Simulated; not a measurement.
# C2H5N (N-methylmethanimine) at SVWN5/aug-cc-pVDZ

Aim: the electronic atomisation energy of C2H5N (N-methylmethanimine) at SVWN5/aug-cc-pVDZ, from 4 runs. 

The calculation is run with an electronic-structure code.

40 further runs of the same task are left out: 40 set aside as unsound or not needed.

**1. Starting point**

C2H5N: 8 atoms, total charge 0, spin state singlet. As SMILES, `C=NC`. Geometry: relaxed at PBE0-D4/def2-TZVP.

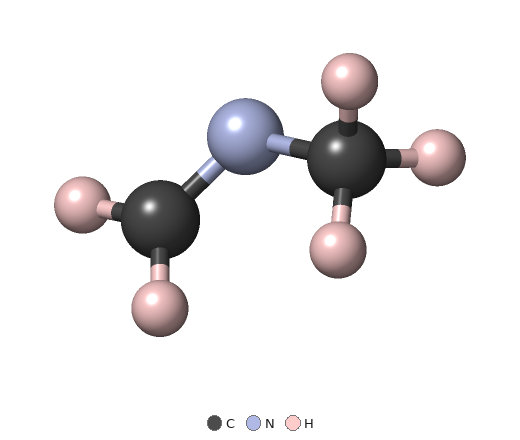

Viewed from a chosen angle; carbon dark grey, nitrogen light blue, hydrogen pink.

**2. A single-point energy at SVWN5/aug-cc-pVDZ**

File input.yaml:

```yaml
crystal:
  periodic: [false, false, false]
  atoms:
    - symbol: C
      position_ang: [-0.710300, 0.748600, -0.789300]
    - symbol: N
      position_ang: [0.446000, 0.313400, -0.558400]
    - symbol: C
      position_ang: [0.623700, -0.564000, 0.568100]
    - symbol: H
      position_ang: [-1.585200, 0.492200, -0.173900]
    - symbol: H
      position_ang: [-0.872600, 1.413800, -1.636900]
    - symbol: H
      position_ang: [-0.302900, -0.759200, 1.127700]
    - symbol: H
      position_ang: [1.036200, -1.514100, 0.218000]
    - symbol: H
      position_ang: [1.365100, -0.130600, 1.244700]
basis:
  gaussian:
    orbitals: aug-cc-pVDZ
hamiltonian:
  xc: {name: SVWN5}
accuracy: high
output: {orbitals: {seedname: orbitals}}
```

The run is started by

```
$ dft run input.yaml --threads 1 --pin off --max-ram 3480MiB --events-out events.jsonl --progress --plain --runs-dir runs
```

Log:

```text
Warning: RAYON_NUM_THREADS=1 ignored (pool sized by the plan → 1); use --threads N
Functional definition: SVWN5
  name "SVWN5"
  exchange = slater_x
  correlation = vwn5_c
2262 factors; integrals over basis functions are off by at most 3.2e-9 eV
mean field evaluation 1: about -3601.1485 eV, gradient 6.6e1 eV
mean field evaluation 2: about -3552.1651 eV, gradient 1.4e2 eV
mean field evaluation 4: about -3611.8471 eV, gradient 1.4e1 eV
mean field evaluation 8: about -3612.2543 eV, gradient 1.5e-1 eV
mean field evaluation 16: about -3612.2518 eV, gradient 9.0e-6 eV
mean field -3612.25179986 eV, -132.7478051726 hartree, gradient 3.8e-8 eV, S^2 0.000000; 0 other end points of the search recorded, 0 dependent functions left out
reference -3612.25180829 eV, -132.7478054823 hartree; 12, 12 occupied and 102, 102 virtual orbitals, 2262 factors
Total energy: -3612.25180829 eV, -132.7478054823 hartree
```

Wall time 4.5 s (1 thread of Arm Neoverse V2, shared host); peak memory 0.31 GiB.

**3. The C atom, same level**

File molecule.yaml:

```yaml
basis:
  gaussian: {orbitals: aug-cc-pVDZ}
crystal:
  periodic: [false, false, false]
  atoms:
    - {symbol: C, position_ang: [0.000000, 0.000000, 0.000000]}
magnetization: {spin_polarized: true, initial_magnetization: 2}
hamiltonian: {xc: {name: SVWN5}}
accuracy: high
```

Run the same way, it converges to -37.46043 Eh (log not shown).

**4. The H atom, same level**

File molecule.yaml:

```yaml
crystal:
  periodic: [false, false, false]
  atoms:
    - {symbol: H, position_ang: [0.000000, 0.000000, 0.000000]}
basis:
  gaussian:
    orbitals: aug-cc-pVDZ
magnetization:
  spin_polarized: true
  initial_magnetization: 1
hamiltonian:
  xc: {name: SVWN5}
accuracy: high
```

The run is started by

```
$ dft run molecule.yaml --threads 1 --pin off --max-ram 3480MiB --events-out events.jsonl --progress --plain --runs-dir runs
```

Log:

```text
Warning: RAYON_NUM_THREADS=1 ignored (pool sized by the plan → 1); use --threads N
[... 4 set-up lines as earlier in the session ...]
42 factors; integrals over basis functions are off by at most 4.4e-8 eV
mean field evaluation 1: about -13.0043 eV, gradient 4.9e-1 eV
mean field evaluation 2: about -13.0078 eV, gradient 6.0e-2 eV
mean field evaluation 4: about -13.0073 eV, gradient 1.2e-3 eV
mean field evaluation 8: about -13.0073 eV, gradient 2.7e-9 eV
mean field -13.00731033 eV, -0.4780098378 hartree, gradient 9.2e-8 eV, S^2 0.750000; 0 other end points of the search recorded, 0 dependent functions left out
reference -13.00731442 eV, -0.4780099883 hartree; 1, 0 occupied and 8, 9 virtual orbitals, 42 factors
Total energy: -13.00731442 eV, -0.4780099883 hartree
```

Wall time 0.1 s (1 thread of Arm Neoverse V2, shared host).

**5. The N atom, same level**

File run.yaml:

```yaml
crystal:
  periodic: [false, false, false]
  atoms:
    - {symbol: "N", position_ang: [0.000000, 0.000000, 0.000000]}
basis:
  gaussian: {orbitals: aug-cc-pVDZ}
magnetization: {spin_polarized: true, initial_magnetization: 3}
hamiltonian: {xc: {name: SVWN5}}
accuracy: high
```

Run the same way, it converges to -54.12066 Eh (log not shown).

**6. What came out**

Level: SVWN5/aug-cc-pVDZ.

| quantity | value |
| --- | --- |
| molecule: total energy | -132.74781 Eh |
| molecule: HOMO energy | -5.96 eV |
| molecule: LUMO energy | -1.72 eV |
| molecule: HOMO–LUMO gap | 4.24 eV |
| C atom: total energy | -37.46043 Eh |
| C atom: ⟨S²⟩ | 2.002 |
| H atom: total energy | -0.47801 Eh |
| H atom: ⟨S²⟩ | 0.750 |
| N atom: total energy | -54.12066 Eh |
| N atom: ⟨S²⟩ | 3.753 |
| electronic atomisation energy | 35.816 eV |

What this shows: Taking the molecule apart into free atoms costs 35.82 eV (3456 kJ/mol), before zero-point energy and without spin-orbit coupling.
